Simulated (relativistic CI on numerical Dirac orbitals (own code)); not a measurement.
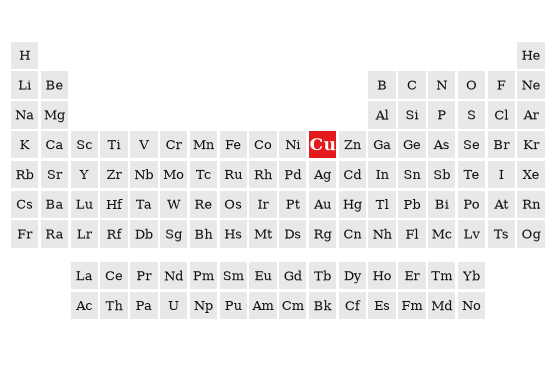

The place of copper in the periodic table.

# Relativistic CI calculation for Cu⁺

System: Cu⁺.
Method: Dirac-Coulomb-Breit CI, KLI orbitals optimised for each configuration, model QED (radiative potential, 1s self-energy scaled to tabulated hydrogen-like ionisation energies), numerical settings as typed (relativistic CI on numerical Dirac orbitals, in-house).

## Input
```
atom Cu  Z=29  charge=3  electrons=26
nucleus A=63  rms_radius_fm=3.8823
hamiltonian dirac-coulomb  breit=on  qed=on  c_scale=1
orbitals kli  potential=per-configuration
slater_scale 1
correlation none
mixing on
grid step=0.0125 r_max=74.5
scf mixing=0.4 start=green max_iterations=67 tolerance=2e-08 node_fill=0.05
configurations
  [Ar] 3d10
  [Ar] 3d9 4s
end
```

Hardware: 1 CPU thread, shared host.

The run was one of a batch that the task file lists, launched with:
```bash
python <driver script> task.json out
```

The program writes its results to a structured record and prints no log; tables and figures of this report are taken from that record.

## Outcome

- outcome: refused by the program

## Diagnosis

The input is odd on purpose: charge. The program refused the input; the driver noted: configuration [Ar] 3d10 has 28 electrons, the ion has 26.
